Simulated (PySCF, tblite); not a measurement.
# C6H7BNO2−: excited states, first hyperpolarisability, part 2 of 2

tblite 0.8.0 and PySCF 2.14.0. Atoms count from 0.

## Step 5: Excited states: TDDFT BHandHLYP/def2-SVPD

The job: settings as JSON, then the geometry in Å.

```
{"job": {"kind": "states", "xc": "BHandHLYP", "basis": "def2-SVPD", "tpa": true, "nstates": 6, "nquad": 5, "ntriplets": 0}, "charge": -1, "multiplicity": 1}
C     -2.672039     0.730412     0.083627
C     -1.826054    -0.519761     0.245797
O     -2.381283    -1.594074     0.476167
B     -0.258289    -0.339583     0.086227
C      0.604427    -1.442613    -0.444473
C      1.964246    -1.264850    -0.585636
C      2.532052    -0.051924    -0.207518
C      1.749538     0.963565     0.296561
N      0.413989     0.886844     0.441824
O     -0.172496     1.950393     0.929626
H     -3.703156     0.570055     0.400110
H     -2.190594     1.521979     0.658387
H     -2.655253     1.029192    -0.964505
H      0.188621    -2.400160    -0.743281
H      2.608943    -2.047980    -0.978405
H      3.599220     0.112064    -0.301665
H      2.191129     1.908470     0.597250
```

With the program's defaults for keys left out, this is: TDDFT BHandHLYP/def2-SVPD excited states, vertical, gas phase, two-photon moments by quadratic response.

The program printed:

```text
coarse grid: 15176 points
cycle   1  E = -462.0366389545  dE =  1.958e+00  |g| = 1.040e+00  |ddm| = 1.097e+01
cycle   2  E = -461.7627440826  dE =  2.739e-01  |g| = 1.612e+00  |ddm| = 4.650e+00
cycle   3  E = -462.2725134789  dE = -5.098e-01  |g| = 1.725e-01  |ddm| = 2.700e+00
cycle   4  E = -462.2780917836  dE = -5.578e-03  |g| = 9.073e-02  |ddm| = 5.978e-01
cycle   5  E = -462.2799877808  dE = -1.896e-03  |g| = 3.542e-02  |ddm| = 2.269e-01
cycle   6  E = -462.2802956748  dE = -3.079e-04  |g| = 5.436e-03  |ddm| = 8.554e-02
cycle   7  E = -462.2803054355  dE = -9.761e-06  |g| = 3.195e-03  |ddm| = 2.097e-02
cycle   8  E = -462.2803081199  dE = -2.684e-06  |g| = 1.001e-03  |ddm| = 8.196e-03
final grid: 149472 points
cycle   9  E = -462.3423723144  dE = -2.608e-05  |g| = 3.501e-03  |ddm| = 1.587e-01
cycle  10  E = -462.3423720750  dE =  2.394e-07  |g| = 3.928e-03  |ddm| = 2.216e-02
cycle  11  E = -462.3423754733  dE = -3.398e-06  |g| = 5.528e-04  |ddm| = 1.108e-02
cycle  12  E = -462.3423755388  dE = -6.548e-08  |g| = 2.119e-04  |ddm| = 1.477e-03
cycle  13  E = -462.3423755512  dE = -1.240e-08  |g| = 8.503e-05  |ddm| = 6.536e-04
cycle  14  E = -462.3423755532  dE = -2.029e-09  |g| = 2.850e-05  |ddm| = 2.113e-04
cycle  15  E = -462.3423755535  dE = -3.179e-10  |g| = 1.210e-05  |ddm| = 1.005e-04
converged SCF energy = -462.3423755535

Singlet excitations
state   eV       nm        f     d(h-e)  d(exc)  Lambda  PR(NTO)  |dmu|/D   mu/D   delta(TPA)   sigma/GM   main configurations
  1   3.7547   330.2   0.00398   0.646   2.382   0.499   1.030    1.882    2.299        7.94      0.041   H-3->L 0.78
  2   3.9362   315.0   0.09227   1.559   3.330   0.620   1.134    4.244    6.590      380.85      2.162   H->L 0.93
  3   4.3361   285.9   0.10206   0.687   3.080   0.572   1.553    1.400    2.144      142.67      0.983   H->L+2 0.71, H-1->L 0.11
  4   4.5291   273.8   0.00302   0.940   4.279   0.316   1.028    2.529    0.868       61.05      0.459   H->L+1 0.87
  5   4.7295   262.2   0.00198   1.837   3.178   0.286   1.010    4.080    4.212        3.00      0.025   H-2->L 0.68, H-2->L+2 0.24
  6   5.0094   247.5   0.00345   1.340   4.620   0.332   1.036                                            H->L+3 0.87
```

Run time: 1.9 min. Hardware: 1 thread of Arm Neoverse N1, shared host; peak memory 1.1 GiB.

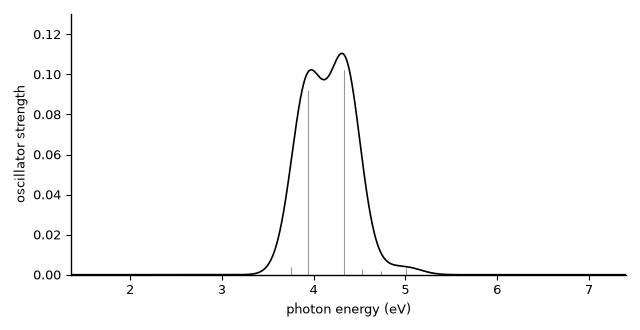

Absorption lines of the singlets. Lines are broadened to a width of 0.40 eV (Gaussian).

## Step 6: First hyperpolarisability: quadratic response LC-wPBE/def2-SVPD

Settings changed since step 5:

```diff
@@ -1,2 +1,2 @@
-{"job": {"kind": "states", "xc": "BHandHLYP", "basis": "def2-SVPD", "tpa": true, "nstates": 6, "nquad": 5, "ntriplets": 0}, "charge": -1, "multiplicity": 1}
+{"job": {"kind": "beta", "xc": "LC-wPBE", "basis": "def2-SVPD", "wavelengths": [1907, 1340]}, "charge": -1, "multiplicity": 1}
 C     -2.672039     0.730412     0.083627
```

With the program's defaults for keys left out, this is: quadratic response LC-wPBE/def2-SVPD first hyperpolarisability, Taylor convention, gas phase.

The program printed:

```text
coarse grid: 15176 points
cycle   1  E = -461.9263268536  dE =  2.219e+00  |g| = 1.152e+00  |ddm| = 1.102e+01
cycle   2  E = -461.7203829300  dE =  2.059e-01  |g| = 1.640e+00  |ddm| = 4.504e+00
cycle   3  E = -462.2136817618  dE = -4.933e-01  |g| = 1.142e-01  |ddm| = 2.533e+00
cycle   4  E = -462.2166729943  dE = -2.991e-03  |g| = 6.040e-02  |ddm| = 4.823e-01
cycle   5  E = -462.2175900888  dE = -9.171e-04  |g| = 2.277e-02  |ddm| = 1.764e-01
cycle   6  E = -462.2177192345  dE = -1.291e-04  |g| = 6.929e-03  |ddm| = 6.090e-02
cycle   7  E = -462.2177379457  dE = -1.871e-05  |g| = 2.883e-03  |ddm| = 2.847e-02
cycle   8  E = -462.2177414956  dE = -3.550e-06  |g| = 1.145e-03  |ddm| = 1.060e-02
final grid: 149472 points
cycle   9  E = -462.3067432654  dE = -3.167e-05  |g| = 5.871e-03  |ddm| = 1.855e-01
cycle  10  E = -462.3067422884  dE =  9.770e-07  |g| = 6.876e-03  |ddm| = 4.550e-02
cycle  11  E = -462.3067508997  dE = -8.611e-06  |g| = 7.619e-04  |ddm| = 1.350e-02
cycle  12  E = -462.3067511247  dE = -2.250e-07  |g| = 2.559e-04  |ddm| = 2.173e-03
cycle  13  E = -462.3067511678  dE = -4.303e-08  |g| = 1.402e-04  |ddm| = 1.477e-03
cycle  14  E = -462.3067511770  dE = -9.220e-09  |g| = 5.366e-05  |ddm| = 4.290e-04
cycle  15  E = -462.3067511813  dE = -4.291e-09  |g| = 2.737e-05  |ddm| = 3.740e-04
cycle  16  E = -462.3067511821  dE = -7.823e-10  |g| = 1.346e-05  |ddm| = 1.330e-04
converged SCF energy = -462.3067511821

Lowest singlets (eV, f): 3.5727 0.0013  4.0033 0.0990  4.2472 0.1150

First hyperpolarisability (au)
process     nm      |vector|   parallel      HRS      DR
static         -      420.38      26.46     209.15   3.195
shg       1907.0      481.22      32.05     236.47    3.22
eope      1907.0      439.14      28.19          -       -
shg       1340.0      560.96      39.25     272.16   3.236
eope      1340.0      459.89       30.1          -       -
```

It took 2.3 min on 1 thread of Arm Neoverse N1, shared host; peak memory 1.1 GiB.

## Step 7: First hyperpolarisability: quadratic response HSE06/def2-SVPD

Settings changed since step 6:

```diff
@@ -1,2 +1,2 @@
-{"job": {"kind": "beta", "xc": "LC-wPBE", "basis": "def2-SVPD", "wavelengths": [1907, 1340]}, "charge": -1, "multiplicity": 1}
+{"job": {"kind": "beta", "xc": "HSE06", "basis": "def2-SVPD", "wavelengths": [1907, 1340]}, "charge": -1, "multiplicity": 1}
 C     -2.672039     0.730412     0.083627
```

With the program's defaults for keys left out, this is: quadratic response HSE06/def2-SVPD first hyperpolarisability, Taylor convention, gas phase.

The program printed:

```text
coarse grid: 15176 points
cycle   1  E = -461.7959259940  dE =  1.611e+00  |g| = 1.078e+00  |ddm| = 1.136e+01
cycle   2  E = -460.5547381246  dE =  1.241e+00  |g| = 2.557e+00  |ddm| = 1.335e+01
cycle   3  E = -461.9847307294  dE = -1.430e+00  |g| = 5.121e-01  |ddm| = 1.223e+01
cycle   4  E = -462.0420464907  dE = -5.732e-02  |g| = 2.368e-01  |ddm| = 1.392e+00
cycle   5  E = -462.0521232084  dE = -1.008e-02  |g| = 1.321e-01  |ddm| = 6.353e-01
cycle   6  E = -462.0566310943  dE = -4.508e-03  |g| = 1.886e-02  |ddm| = 3.264e-01
cycle   7  E = -462.0566828677  dE = -5.177e-05  |g| = 1.139e-02  |ddm| = 5.306e-02
cycle   8  E = -462.0567142853  dE = -3.142e-05  |g| = 2.139e-03  |ddm| = 2.629e-02
cycle   9  E = -462.0567151945  dE = -9.092e-07  |g| = 1.004e-03  |ddm| = 6.619e-03
final grid: 149472 points
cycle  10  E = -462.1333246628  dE = -4.394e-05  |g| = 5.773e-03  |ddm| = 2.724e-01
cycle  11  E = -462.1333150787  dE =  9.584e-06  |g| = 8.821e-03  |ddm| = 3.832e-02
cycle  12  E = -462.1333322154  dE = -1.714e-05  |g| = 1.798e-03  |ddm| = 2.125e-02
cycle  13  E = -462.1333328811  dE = -6.657e-07  |g| = 2.925e-04  |ddm| = 3.048e-03
cycle  14  E = -462.1333328920  dE = -1.092e-08  |g| = 1.886e-04  |ddm| = 8.525e-04
cycle  15  E = -462.1333328996  dE = -7.620e-09  |g| = 3.011e-05  |ddm| = 2.944e-04
cycle  16  E = -462.1333328998  dE = -1.077e-10  |g| = 2.046e-05  |ddm| = 1.034e-04
converged SCF energy = -462.1333328998

Lowest singlets (eV, f): 3.3174 0.0690  3.4636 0.0002  3.7897 0.0029

First hyperpolarisability (au)
process     nm      |vector|   parallel      HRS      DR
static         -      686.68      247.7     321.86   3.589
shg       1907.0      827.63     302.62     381.15   3.696
eope      1907.0      728.78     264.14          -       -
shg       1340.0     1034.39      382.6     467.72   3.816
eope      1340.0      776.70     282.82          -       -
```

Wall time 2.5 min (1 thread of Arm Neoverse N1, shared host); peak memory 1.3 GiB.

## Step 8: Outcome

The summary covers parts 1 to 2.

| quantity | value |
| --- | --- |
| strongest single infrared mode (GFN2-xTB) | 1645 cm⁻¹, 457 km/mol |
| zero-point energy (GFN2-xTB) | 77.0 kcal/mol |
| S1 less T1 (step 4, TDA BHandHLYP/def2-SVPD) | 1.14 eV |
| β vector (step 6, quadratic response LC-wPBE/def2-SVPD) | static 420, SHG 1907.0 nm 481, SHG 1340.0 nm 561 au |
| β vector (step 7, quadratic response HSE06/def2-SVPD) | static 687, SHG 1907.0 nm 828, SHG 1340.0 nm 1034 au |

In words: No mode is imaginary among the 45: a minimum at this level. The strongest single mode, at 1645 cm⁻¹, moves mainly C1 and O2. GFN2-xTB is a fitted tight-binding method: band positions and strengths are rough. Its intensities can rank the bands wrongly. The anion's LUMO lies above zero, so it is an unbound level set by the basis, and the orbital gap is no excitation or fundamental gap. For an anion in the gas phase, states above the energy of detachment are held by the basis alone, so excitations and responses hang on it. In step 4, the number of triplets below S1 is 3, and the largest singlet-triplet spin-orbit coupling is S0–T2, 49.38 cm⁻¹. β grows from 420 au (static) to 561 au for doubling at 1340.0 nm: normal dispersion, which grows as twice the photon energy moves toward the bright states. β grows from 687 au (static) to 1034 au for doubling at 1340.0 nm: normal dispersion, which grows as twice the photon energy moves toward the bright states.
